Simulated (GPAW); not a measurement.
# ZrS₂ and HfS₂ side by side

ZrS₂ and HfS₂ in single layers of one structure, both from an LDA calculation by GPAW. They differ in one element alone, Zr and Hf, which stand in one column of the periodic table. Each panel has its zero at its own valence-band top.

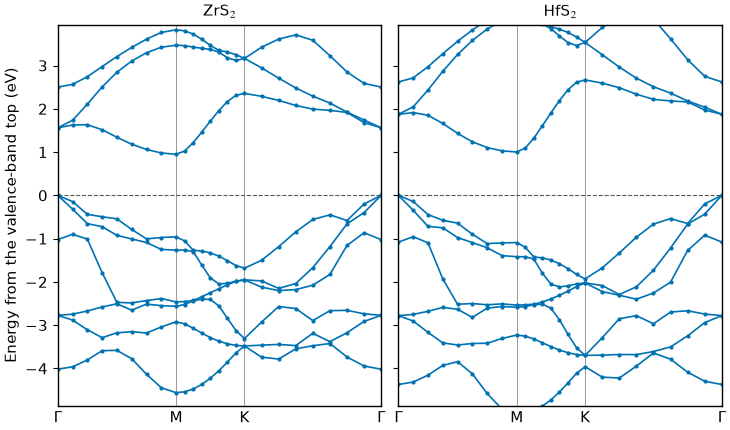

| compound | a (Å) | gap on the path (eV) | kind | valence top | conduction bottom |
| --- | --- | --- | --- | --- | --- |
| ZrS₂ | 3.60 | 0.95 | indirect | Γ | M |
| HfS₂ | 3.56 | 1.00 | indirect | Γ | M |

From ZrS₂ to HfS₂ the gap rises, from 0.95 to 1.00 eV. Both gaps are indirect on this path. Spin–orbit coupling is left out, which matters most for the heaviest of them.

Measured cost of this study's runs, whether or not they are used above (GPAW, LDA, 3 atoms, cutoff 450 eV), all on 4 MPI ranks of Arm Neoverse V1, shared host:

| run | formula | k-mesh | wall time |
| --- | --- | --- | --- |
| SCF | ZrS2 | 12×12×1 | 9 s |
| bands | ZrS2 | – | 12 s |
| SCF | HfS2 | 12×12×1 | 11 s |
| bands | HfS2 | – | 12 s |

Each time is that of one step. Some steps read the files of earlier runs, which need not all be listed here.
